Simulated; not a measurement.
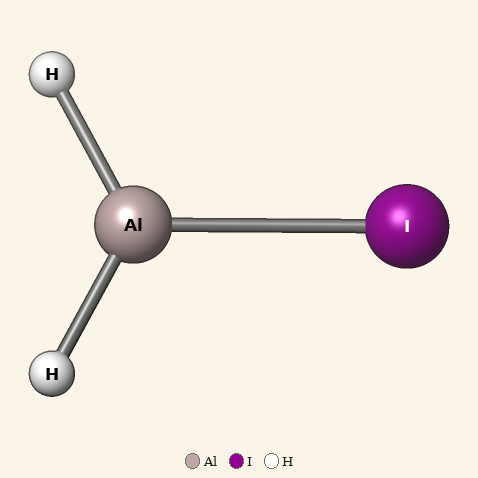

Starting geometry of the run.

Input:

```yaml
crystal:
  periodic: [false, false, false]
  atoms:
    - {symbol: Al, position_ang: [-0.197523, 0.047912, -0.123799]}
    - {symbol: I, position_ang: [1.888552, -0.573714, 1.047906]}
    - {symbol: H, position_ang: [-1.527943, -0.680099, 0.307798]}
    - {symbol: H, position_ang: [-0.107686, 1.145600, -1.252205]}
basis:
  gaussian: {orbitals: def2-SVP}
hamiltonian: {xc: {name: r2SCAN}}
md: {timestep: 1 fs, n_steps: 30, ensemble: nvt_nose_hoover, temperature: 1000, initial_velocities: maxwell_boltzmann, seed: 479}
```

It was started with:

```sh
dft run in.yaml --threads 4 --pin off --events-out ev --progress --plain --max-ram 10444MiB
```

Result (its end):

```
mean field -14731.46225253 eV, -541.3712524368 hartree, gradient 1.3e-5 eV, S^2 0.000000; 0 other end points of the search recorded, 0 dependent functions left out
the calculation of the forces begins
reference -14731.46226169 eV, -541.3712527732 hartree; 20, 20 occupied and 34, 34 virtual orbitals, 625 factors
md step    28: t =    28.00 fs  T =   318.5 K  F+E_penalty+E_count = -14731.46225253 eV  E_kin = 0.082342 eV  conserved = -14731.38411287 eV  (25 SCF iters)
these checks for a lower state are left out or cut short: starts, cluster_reference, orbital_swaps, neighbouring_geometries, increment
625 factors; their error is unknown
mean field -14731.43999251 eV, -541.3704343961 hartree, gradient 1.4e-5 eV, S^2 0.000000; 0 other end points of the search recorded, 0 dependent functions left out
the calculation of the forces begins
reference -14731.44000167 eV, -541.3704347327 hartree; 20, 20 occupied and 34, 34 virtual orbitals, 625 factors
md step    29: t =    29.00 fs  T =   235.3 K  F+E_penalty+E_count = -14731.43999251 eV  E_kin = 0.060831 eV  conserved = -14731.38358213 eV  (25 SCF iters)
these checks for a lower state are left out or cut short: starts, cluster_reference, orbital_swaps, neighbouring_geometries, increment
625 factors; their error is unknown
mean field -14731.44435458 eV, -541.3705946992 hartree, gradient 1.5e-5 eV, S^2 0.000000; 0 other end points of the search recorded, 0 dependent functions left out
the calculation of the forces begins
reference -14731.44436374 eV, -541.3705950358 hartree; 20, 20 occupied and 34, 34 virtual orbitals, 625 factors
625 factors; their error is unknown
mean field -14731.44435458 eV, -541.3705946992 hartree, gradient 1.4e-5 eV, S^2 0.000000; 1 other end points of the search recorded, 0 dependent functions left out
the calculation of the forces begins
reference -14731.44436374 eV, -541.3705950358 hartree; 20, 20 occupied and 34, 34 virtual orbitals, 625 factors
md step    30: t =    30.00 fs  T =   253.0 K  F+E_penalty+E_count = -14731.44435458 eV  E_kin = 0.065408 eV  conserved = -14731.38356964 eV  (23 SCF iters)
Total energy: -14731.44436374 eV, -541.3705950358 hartree
Atom 0 at    -0.143050     0.024699    -0.089048 Å, force    -1.354499     1.235198    -1.543776 eV/Å
Atom 1 at     1.876892    -0.569787     1.041213 Å, force     0.859955    -0.297972     0.512202 eV/Å
Atom 2 at    -1.572339    -0.648905     0.297321 Å, force     0.551378     0.175042    -0.084530 eV/Å
Atom 3 at    -0.053394     1.241391    -1.329354 Å, force    -0.056835    -1.112268     1.116105 eV/Å
Dipole moment:    -0.075476    -0.028361    -0.003293 e Å
```

The run converged.

Timing: the run behind this (4 atoms in its input) needed 18 s (wall time) on 4 threads of Arm Neoverse V2. The host was shared, so the time is rough. The program was a development build.
